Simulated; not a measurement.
# BiCl (built on the sites of a database entry of InCl): phonon inputs changed

Wanted: the effect of changed and faulty phonon settings on BiCl (built on the sites of a database entry of InCl).

Method: DFT PBE+D3(BJ), scalar-relativistic, plane waves, PAW.

The structure was built from a prototype and need not be the compound's stable phase.

### Step 1. The starting structure

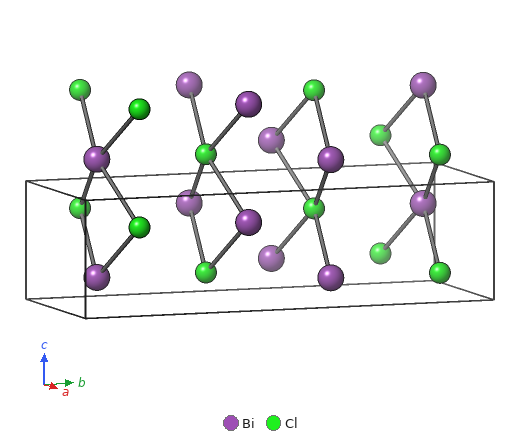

Start, viewed slightly off an axis; bismuth purple, chlorine green. 1×1×2 cells are drawn. This picture shows the conventional cell, with its axes. Some periodic images of atoms are drawn too.

### Step 2. Modes at Γ

The cell comes from relaxations at this level that are not shown. The zone centre comes first: it holds the modes that light can see, as far as symmetry allows. No field response is asked, since the mesh shows no gap.

input.yaml

```yaml
crystal:
  lattice:
    - [2.5025059948, -6.4328910364, 0.0]
    - [2.5025059948, 6.4328910364, 0.0]
    - [0.0, 0.0, 3.5121800591]
  atoms:
    - { symbol: Bi, position: [0.3994189981, 0.6005810019, 0.75] }
    - { symbol: Bi, position: [0.6005810019, 0.3994189981, 0.25] }
    - { symbol: Cl, position: [0.867677037, 0.132322963, 0.25] }
    - { symbol: Cl, position: [0.132322963, 0.867677037, 0.75] }
kpoints:
  mp_grid: { grid: [12, 12, 12] }
hamiltonian:
  xc: pbe
  dispersion: d3bj
scf:
  occupations: { method: methfessel_paxton, width: 0.2 }
output:
  eigenvalues: true
phonons:
  method: dfpt
```

Started as:

```
$ dft run input.yaml --threads 4 --pin off --max-ram 14336MiB --backend cpu --events-out ev --progress --plain --runs-dir out
```

Numbers of over 12 decimals in the logs are rounded to 6 here.

Log:

```text
zone centre: on kpoints.mp_grid the ground state, and the responses unless they are solved on pairs of k-points, stand on 301 of the mesh's 1728 k-points, reduced under 4 symmetry operations, with k and −k counted as one. Each operation leaves every solved displacement unchanged or reverses it
Engine: dft, x86_64-unknown-linux-gnu
Pseudopotentials: kind: paw
Pseudopotential: Bi, paw, valence charge 15, recommended cutoff 420 eV (normal), Bi.paw
Pseudopotential: Cl, paw, valence charge 7, recommended cutoff 420 eV (normal), Cl.paw
Functional definition: PBE
  parameter kappa = 0.804
  parameter beta = 0.066725
  exchange = pbe_x(kappa = kappa, mu = beta*pi^2/3)
  correlation = pbe_c(beta = beta)
Crystal: 4 atoms, lattice volume = 113.081 Å³
Basis set: ecut = 420 eV, 2227 PW (Γ), exchange–correlation on 96×96×48 points (8 copies of the dense FFT grid, shifted against one another)
Bands: 27, of which v1, the nominal top of the filled ones, is band 22 counted from 1 (21 counted from 0)
Symmetry: 8 space group operations
k-points: 301 of 1728 (irreducible under 4 space group operations, time reversal used)
Non-local potential: Bi, projectors of the file, l = 0: 2, l = 1: 2, l = 2: 2, l = 3: 2
Non-local potential: Cl, projectors of the file, l = 0: 2, l = 1: 2, l = 2: 2
PAW form: soft (Blöchl's): semilocal exchange-correlation on the pseudo side does not see the compensation charge
PAW one-centre angular grid: Bi, 590 points (default); XC on 64 Gauss nodes
PAW one-centre angular grid: Cl, 110 points (default); XC on 64 Gauss nodes
Initial density: superposition of atomic densities (neutral atoms: chi_scale 0, normalization atom), corrected by the library's trained network
Initial wavefunctions: pseudopotential atomic-orbital guess
Functional: x = pbe(κ = 0.804, μ = 0.219515), c = pbe(β = 0.066725)
SCF iter   1: F=—  HF=-26954.908452 eV  |F-HF|=—  |Δ(HF+E_count)|=         —  Δρ=2.46e-3  dr2=1.58e-2  ethr=1.77e-3  ⟨swp⟩=6.8  Hψ=38127  notcnv=0
preconditioner: auto → LDOS  [metal: Δε(μ)=0.004 eV  Ē_g=9.385 eV  σ=0.200 eV  W_gap=0.02  n_scr=26 (ndim 8)  ℏωp=17.1 eV  f_vac=0.013  D(μ)=2.60/eV (n_scr^D=18)  β→1.0]
SCF iter   2: F=—  HF=-26954.905234 eV  |F-HF|=—  |Δ(HF+E_count)|=   3.22e-3  S|Δr|=    0.00e0  Δρ=1.96e-3  dr2=8.21e-3  ethr=3.58e-5  ⟨swp⟩=2.0  Hψ=17199  notcnv=0
SCF iter   3: F=—  HF=-26954.903316 eV  |F-HF|=—  |Δ(HF+E_count)|=   1.92e-3  S|Δr|=    0.00e0  Δρ=3.79e-4  dr2=3.97e-4  ethr=1.87e-5  ⟨swp⟩=2.0  Hψ=14701  notcnv=0
SCF iter   4: F=—  HF=-26954.903269 eV  |F-HF|=—  |Δ(HF+E_count)|=   4.69e-5  S|Δr|=    0.00e0  Δρ=9.76e-5  dr2=1.91e-5  ethr=9.03e-7  ⟨swp⟩=3.0  Hψ=15821  notcnv=0
SCF iter   5: F=—  HF=-26954.903275 eV  |F-HF|=—  |Δ(HF+E_count)|=   6.45e-6  S|Δr|=    0.00e0  Δρ=3.96e-5  dr2=1.89e-6  ethr=4.35e-8  ⟨swp⟩=2.0  Hψ=14699  notcnv=0
SCF iter   6: F=—  HF=-26954.903273 eV  |F-HF|=—  |Δ(HF+E_count)|=   2.32e-6  S|Δr|=    0.00e0  Δρ=8.55e-6  dr2=9.95e-8  ethr=4.30e-9  ⟨swp⟩=2.0  Hψ=14693  notcnv=0
SCF iter   7: F=—  HF=-26954.903273 eV  |F-HF|=—  |Δ(HF+E_count)|=   5.26e-8  S|Δr|=    0.00e0  Δρ=2.62e-6  dr2=8.25e-9  ethr=2.26e-10  ⟨swp⟩=3.0  Hψ=16014  notcnv=0
SCF iter   8: F=—  HF=-26954.903273 eV  |F-HF|=—  |Δ(HF+E_count)|=  3.02e-10  S|Δr|=    0.00e0  Δρ=8.85e-7  dr2=9.80e-10  ethr=1.87e-11  ⟨swp⟩=2.0  Hψ=14695  notcnv=0
SCF iter   9: F=—  HF=-26954.903273 eV  |F-HF|=—  |Δ(HF+E_count)|=  1.86e-10  S|Δr|=    0.00e0  Δρ=2.14e-7  dr2=4.89e-11  ethr=2.23e-12  ⟨swp⟩=2.0  Hψ=14700  notcnv=0
SCF iter  10: F=-26954.903273 eV  HF=-26954.903273 eV  |F-HF|=1.09e-11  |Δ(HF+E_count)|=  1.82e-11  S|Δr|=    0.00e0  Δρ=4.40e-8  dr2=1.52e-12  ethr=1.00e-12  ⟨swp⟩=7.3  Hψ=41333  notcnv=0
SCF 1 converged in 10 iterations: F = -26954.903273 eV  dr2 = 1.52e-12
  greatest PAW one-centre occupation: 0.989 electrons in one spin orbital (limit 2), on the Bi atom at site 1 (counted from 0), in its partial waves of l = 2
DFPT response loops at Γ: preconditioner auto → Kerker (q_TF=auto, 2.331 Å⁻¹) (partly filled bands, converged f_vac=0.015); β = 1.00, the filter's whole step (`scf.mixing.beta` (0.50) is not read by the response loops under this deck's `scf.mixing.preconditioner`; to damp them name `kerker` or `kerker_dos`, under which they read `scf.mixing.beta`, and type it under 1.00, their step now; both keys bind the ground state too); Broyden in place of MSR1
SCF converged after 10 iterations
Stability not checked: this state was not tested for a lower state beside it, because cold or Methfessel-Paxton smearing, or corrected tetrahedra, fill the levels in a way that the test cannot read (fill_not_monotonic; see scf.lower_state_search)
Free energy (F): -26954.903273 eV
Harris-Foulkes:  -26954.903273 eV  (|F-HF|=1.09e-11)
Internal energy: -26954.895206 eV  (E = F + TS)
E sigma→0 (E₀):  -26954.901256 eV
Entropy (-TS):   -0.008067 eV (-2.017 meV/atom)
Fermi energy:    8.317861 eV
Step filling:    the computed levels leave a gap of 0.0008 eV = 0.0 smearing widths at the electron count; against every level under it full and every level over it empty, smearing changes F+E_penalty+E_count by -5.225 meV and its σ→0 estimate by -3.209 meV
--- Per-component energies (eV) ---
  E_band       = -265.824926
  E_kinetic    = 924.938273
  E_local      = -3683.076324  (includes V_loc(G=0)·N_el)
  E_nonlocal   = 1178.391092
  E_hartree    = 1205.543715
  E_xc         = -517.087712
  E_vxc        = -532.560291  (∫ρ·V_xc dr)
  E_paw        = -22643.591660  (= ΣΔE_a)
  E_vpaw       = -564.604386  (= ΣTr[D̂ρ^β])
  E_aug_tail   = -0.000685  (compensation charges beyond the density's cutoff)
  E_ewald      = -3418.680352
  E_disp       = -1.331553  (pairwise vdW)
  E_smearing   = -0.008067  (= −TS)
  E_closure    = 0.000000  (closes the sum)
  Σ components = -26954.903273   (vs F -26954.903273, Δ=0.00e0)
--- Band table (eV; the first three rows and the last of 301) ---
  k-point 0: bands = [... 18 lower, 5.2464, 5.3932, 7.1261, 9.5650, 10.5390, 11.0437, 11.4568, 12.9080, ... 1 higher]
  k-point 1: bands = [... 18 lower, 5.2358, 5.2777, 7.2141, 9.4788, 9.5149, 11.2125, 11.5536, 12.0382, ... 1 higher]
  k-point 2: bands = [... 18 lower, 4.8727, 5.2777, 7.4207, 8.1433, 9.2231, 10.5216, 10.5804, 11.6849, ... 1 higher]
  k-point 300: bands = [... 18 lower, 4.7954, 4.7954, 5.3481, 5.3481, 8.0839, 8.0839, 9.4146, 9.4146, ... 1 higher]
--- Phonons (Γ-DFPT): 6 representative perturbations + reference, on 301 of 1728 k-points (Σ response iterations 18) ---
  k mesh reduced under 4 symmetry operations, with k and −k counted as one. Each operation leaves every solved displacement unchanged or reverses it
  ASR residual: 5.420e-5 → 0.000e0 eV/Å²; symmetrization residual: 1.202e-5 eV/Å²
  pairwise dispersion correction: d3bj (s6 = 1.0, s8 = 0.7875, a1 = 0.4289, a2_bohr = 4.4407), with the weights of each atom's references fixed at the reference crystal's, and the forces and stress that the weights' published response gives there kept as a pressure on the atom's counted neighbours (hamiltonian.dispersion)
  ASR residual per site (eV/Å²): 9.24e-6 9.24e-6 5.42e-5 5.42e-5
  Γ frequencies (cm⁻¹): -47.17 -45.09 0.00 0.00 0.00 13.20 56.85 73.93 78.84 107.84 119.59 120.14
  non-analytic LO–TO correction: not included (Born effective charges unavailable; polar crystals: no LO–TO splitting at Γ)
```

Wall time 2.1 min (4 threads of Intel Xeon Platinum 8223CL at 3.00GHz (Skylake/Cascade Lake), shared host); peak memory 3.3 GiB.

In the SCF lines HF is the Harris–Foulkes energy and dr2 the Hartree energy of the density residual, in eV; the loop may stop once dr2 is under the threshold and the program's other checks hold. Hψ counts applications of the Hamiltonian.

Numbers from this step:

- volume per atom: 28.27 Å³
- gap on the k-mesh: 0 eV
- sum-rule residual before enforcement: 5.42e-5 eV/Å²
- point group: mmm
- highest optical mode at the zone centre (no LO-TO term): 120.1 cm⁻¹
- lowest optical zone-centre mode: -47.17 cm⁻¹

Patterns of degenerate modes are one choice out of their space. Modes at Γ, with each element's share of the kinetic energy (negative means imaginary):

| mode | frequency (cm⁻¹) | symmetry | Bi % | Cl % |
| --- | --- | --- | --- | --- |
| 1 | -47.2 | B1u | 15 | 85 |
| 2 | -45.1 | B3g | 1 | 99 |
| 3 | 0.0 | acoustic | 85 | 15 |
| 4 | 0.0 | acoustic | 86 | 14 |
| 5 | 0.0 | acoustic | 85 | 15 |
| 6 | 13.2 | B1g | 58 | 42 |
| 7 | 56.9 | B3g | 99 | 1 |
| 8 | 73.9 | B1g | 42 | 58 |
| 9 | 78.8 | B2u | 15 | 85 |
| 10 | 107.8 | Ag | 41 | 59 |
| 11 | 119.6 | Ag | 59 | 41 |
| 12 | 120.1 | B3u | 15 | 85 |

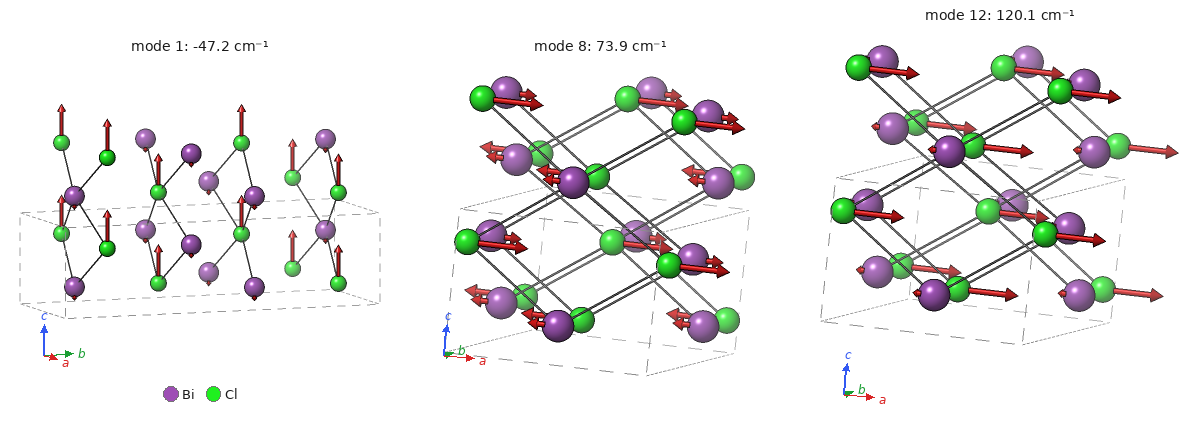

Displacement patterns of modes 1, 8 and 12 at Γ; arrows are exaggerated. 1×1×2 conventional cells are drawn. Some periodic images of atoms are drawn too.

Before it was imposed, the acoustic sum rule was missed by 5.4e-5 eV/Å². Small misses are needed for a sound result but don't prove that mesh and cutoff are converged. The lowest optical mode is imaginary, 47.2i cm⁻¹, so the energy falls along it.

### Step 3. The dispersion

Stability and thermal properties need the whole zone. Linear response on a 2×2×2 q mesh gives force constants as far as a supercell of that size would.

input.yaml, as its differences from that of step 2:

```diff
@@ -21 +21,10 @@
   method: dfpt
+  qmesh: [2, 2, 2]
+  temperatures: { t_max: 1000, t_step: 50 }
+  qpath:
+    path:
+      - [[0.0, 0.0, 0.0], [-0.5, 0.5, 0.0], [-0.28783362, 0.71216638, 0.0]]
+      - [[0.28783362, 0.28783362, 0.0], [0.0, 0.0, 0.0], [0.0, 0.0, 0.5], [0.28783362, 0.28783362, 0.5]]
+      - [[-0.28783362, 0.71216638, 0.5], [-0.5, 0.5, 0.5], [-0.5, 0.5, 0.0]]
+      - [[0.0, 0.0, 0.0], [0.0, 0.5, 0.0], [0.0, 0.5, 0.5], [0.0, 0.0, 0.5], [-0.5, 0.5, 0.5]]
+    npoints: 10
```

Log:

```text
Warning: phonons: the dynamical matrix that this run interpolates holds no multipole term above the dipole-dipole one, and a site of this crystal is no centre of inversion, so its interpolated transverse optical and acoustic branches and sound speeds can stay off near Gamma, and the density of states and the thermodynamics with them. What a run solves at a wave vector of phonons.qpoints, Gamma apart, where the deck admits one, is free of this, and under fd what a larger phonons.supercell samples
[...]
Crystal: 4 atoms, lattice volume = 113.081 Å³
Basis set: ecut = 420 eV, 2227 PW (Γ), exchange–correlation on 96×96×48 points (8 copies of the dense FFT grid, shifted against one another)
Bands: 27, of which v1, the nominal top of the filled ones, is band 22 counted from 1 (21 counted from 0)
Symmetry: 8 space group operations
k-points: 301 of 1728
[...]
SCF iter   1: F=—  HF=-26954.908452 eV  |F-HF|=—  |Δ(HF+E_count)|=         —  Δρ=2.46e-3  dr2=1.58e-2  ethr=1.77e-3  ⟨swp⟩=6.8  Hψ=38127  notcnv=0
[...]
SCF iter  10: F=-26954.903273 eV  HF=-26954.903273 eV  |F-HF|=1.09e-11  |Δ(HF+E_count)|=  1.82e-11  S|Δr|=    0.00e0  Δρ=4.40e-8  dr2=1.52e-12  ethr=1.00e-12  ⟨swp⟩=7.3  Hψ=41333  notcnv=0
SCF 1 converged in 10 iterations: F = -26954.903273 eV  dr2 = 1.52e-12
[...]
iter 1 solved again at ethr=2.27e-7 eV; its pass at ethr=3.10e-3 eV (dr2=9.98e-5 eV) is discarded
SCF iter   1: F=—  HF=-26954.903275 eV  |F-HF|=—  |Δ(HF+E_count)|=         —  Δρ=6.52e-7  dr2=2.85e-10  ethr=2.27e-7  ⟨swp⟩=3.3  Hψ=63019  notcnv=0
eigensolver tolerance schedule: the retry pair's looser diagonalisation over-reported the residual by 350202.41 of it (diagonalisation noise at an unbounded share of the residual, at the tolerance the schedule requests for it); recorded, not acted on — ethr = c·dr2/N_el stays at c = 1.0e-1
[...]
SCF iter   2: F=—  HF=-26954.903273 eV  |F-HF|=—  |Δ(HF+E_count)|=   1.58e-6  S|Δr|=    0.00e0  Δρ=9.29e-7  dr2=6.43e-10  ethr=1.00e-12  ⟨swp⟩=4.2  Hψ=25623  notcnv=0
[...]
SCF iter   5: F=-26954.903273 eV  HF=-26954.903273 eV  |F-HF|=0.00e0  |Δ(HF+E_count)|=  2.18e-11  S|Δr|=    0.00e0  Δρ=7.86e-8  dr2=4.00e-12  ethr=1.00e-12  ⟨swp⟩=3.0  Hψ=23226  notcnv=0
SCF 2 converged in 5 iterations: F = -26954.903273 eV  dr2 = 4.00e-12
phonons: the bands overlap, so this run is a metal and interpolates without the dipole-dipole term. If the crystal is really an insulator or semiconductor, its LO-TO splitting is missing
NSCF: frozen V_eff on 301 k-points
WARN: eigensolver did not converge in 91 slots of this pass, the one above among them; of largest residual over every band (k=299): 1 band(s) unlocked (lowest unlocked band 26, counted from 0; max residual 3.84e-3 eV among the unlocked bands, 3.84e-3 eV over every band); of lowest unlocked band (k=3): band 26
[...]
DFPT response loops at q = (0, 0, 0) (fractional): preconditioner auto → Kerker (q_TF=auto, 2.331 Å⁻¹) (partly filled bands, converged f_vac=0.015); β = 1.00, the filter's whole step (`scf.mixing.beta` (0.50) is not read by the response loops under this deck's `scf.mixing.preconditioner`; to damp them name `kerker` or `kerker_dos`, under which they read `scf.mixing.beta`, and type it under 1.00, their step now; both keys bind the ground state too); Broyden in place of MSR1
[...]
SCF converged after 10 iterations
[...]
Free energy (F): -26954.903273 eV
[...]
Internal energy: -26954.895206 eV  (E = F + TS)
E sigma→0 (E₀):  -26954.901256 eV
Entropy (-TS):   -0.008067 eV (-2.017 meV/atom)
Fermi energy:    8.317861 eV
[...]
--- Band table (eV; the first three rows and the last of 301) ---
  k-point 0: bands = [... 18 lower, 5.2464, 5.3932, 7.1261, 9.5650, 10.5390, 11.0437, 11.4568, 12.9080, ... 1 higher]
  k-point 1: bands = [... 18 lower, 5.2358, 5.2777, 7.2141, 9.4788, 9.5149, 11.2125, 11.5536, 12.0382, ... 1 higher]
  k-point 2: bands = [... 18 lower, 4.8727, 5.2777, 7.4207, 8.1433, 9.2231, 10.5216, 10.5804, 11.6849, ... 1 higher]
  k-point 300: bands = [... 18 lower, 4.7954, 4.7954, 5.3481, 5.3481, 8.0839, 8.0839, 9.4146, 9.4146, ... 1 higher]
--- Phonons (Γ-DFPT): 6 representative perturbations + reference (Σ response iterations 18) ---
  ASR residual: 5.380e-5 → 0.000e0 eV/Å²; symmetrization residual: 1.215e-5 eV/Å²
[...]
ASR residual per site (eV/Å²): 8.93e-6 8.93e-6 5.38e-5 5.38e-5
[...]
--- Phonons (arbitrary-q DFPT): 6 irreducible q on the 2×2×2 mesh ---
  q = [0.0000, 0.0000, 0.0000] (star 1, of the zone-centre solve; hermiticity 4.48e-6, symmetrization 1.36e-13): -47.17 -45.09 -0.00 0.00 0.00 13.20 56.85 73.93 78.84 107.84 119.59 120.14
  q = [0.0000, 0.0000, -0.5000] (star 1, 6 solved perturbations on 301 of 1728 k-point pairs; hermiticity 7.31e-6, symmetrization 7.85e-8): -32.90 -32.90 36.88 36.88 67.38 67.38 72.50 72.50 82.17 82.17 150.37 150.37
[...]
sum rule: each row above includes the acoustic sum rule's correction from the zone centre's row sums; it moved no ω² by more than (0.64 cm⁻¹)²
  mesh force constants: q→R imaginary residual 1.23e-17; ASR residual 5.380e-5 → 0.000e0 eV/Å²; symmetrization residual 4.441e-16 eV/Å²
  interpolated dispersion: 114 rows × 12 modes
  density of states and harmonic sums: on the 14×14×18 q-mesh, interpolated from the force constants of a 2×2×2 supercell (no non-analytic term)
  largest difference from the sums on the solved wave vectors: F 1.70e-1 eV, S 2.39e-4 and C_V 7.31e-5 eV/K
  zero-point energy: 0.047521 eV/cell   skipped modes (ω ≤ 0): 1292, of them read as no rigid motion or as one in doubt: 1289 (2.195e0 modes/cell left out, lowest -91.19 cm⁻¹)   left out of the sums: 1.83e-1 of the cell's modes: C_V's classical limit lies that fraction below 3 k_B per atom; for a crystal, a wire or a layer, F and S can be off by more, and a phonons.interpolated_qmesh denser along its periods is the remedy for the sampling
```

It took 15 min on 4 threads; peak memory 4.4 GiB.

This step gave:

```
sum-rule residual before enforcement                    : 5.38e-5 eV/Å²
lowest frequency on the path                            : -91.19 cm⁻¹
highest frequency on the path or at a solved wavevector : 151.7 cm⁻¹
lowest mode on the q mesh (acoustic modes at Γ apart)   : -91.19 cm⁻¹
```

Frequencies (cm⁻¹) solved at each irreducible wavevector; negative means imaginary. Frequencies by wavevector, by row:

| q in reciprocal lattice units | star | mode 1 | mode 2 | mode 3 | mode 4 | mode 10 | mode 11 | mode 12 |
| --- | --- | --- | --- | --- | --- | --- | --- | --- |
| 0 0 0 | 1 | -47.2 | -45.1 | 0 | 0 | 107.8 | 119.6 | 120.1 |
| 0 0 -0.5 | 1 | -32.9 | -32.9 | 36.9 | 36.9 | 82.2 | 150.4 | 150.4 |
| 0 -0.5 0 | 2 | -91.2 | -81.1 | -79.7 | -15 | 102.5 | 124.8 | 126.3 |
| 0 -0.5 -0.5 | 2 | -28.8 | -28.8 | 7.5 | 7.5 | 135.1 | 142.1 | 142.1 |
| -0.5 -0.5 0 | 1 | -51.8 | -42.4 | -6.8 | 7.1 | 105.3 | 114.5 | 115.2 |
| -0.5 -0.5 -0.5 | 1 | -39.7 | -39.7 | 25.7 | 25.7 | 85.7 | 151.7 | 151.7 |

Symmetry leaves 6 wavevectors to solve. The lowest mode among them, the acoustic zeros apart, lies at q = (0, -0.5, 0) and is imaginary, 91.2i cm⁻¹, so the energy falls along it.

### Step 4. Test: a supercell key

The change under test: a supercell key. Against the base run the input also has no q mesh and a cap on SCF iterations.

input.yaml, the sections that differ from step 3:

```yaml
scf:
  occupations: { method: methfessel_paxton, width: 0.2 }
  max_iter: 50
phonons:
  method: dfpt
  supercell: [2, 2, 2]
# crystal, kpoints, hamiltonian, output: as in step 3
```

Log:

```text
Error: invalid value for `phonons.supercell`: set with method: dfpt — a finite-displacement knob: the key is read under method: fd alone, which displaces atoms in that supercell; dfpt displaces nothing. How far the force constants reach is set under fd by supercell's repeats or qmesh's divisions, and under dfpt by the divisions of qmesh, the mesh of wave vectors that it solves, the costly one; without qmesh dfpt forms no density of states and no thermodynamic sums. Remove supercell
```

Elapsed: 0.03 s, on 4 threads; peak memory 0.041 GiB.

The input was rejected at the start.

The program's message: “Error: invalid value for `phonons.supercell`: set with method: dfpt — a finite-displacement knob: the key is read under method: fd alone, which displaces atoms in that supercell; dfpt displaces nothin …”

The fault put into the input: a supercell asked of linear response.

(Part 1 of 2 ends here.)

[Logs are printed without paths, hosts, clocks, repeated set-up lines and the standing remarks that a program may print on its own settings, such as how far it seeks lower states.]

[Hosts, paths, dates, database ids (printed as entryN), source tags and the programs' standing remarks are cut or masked in the printed files.]
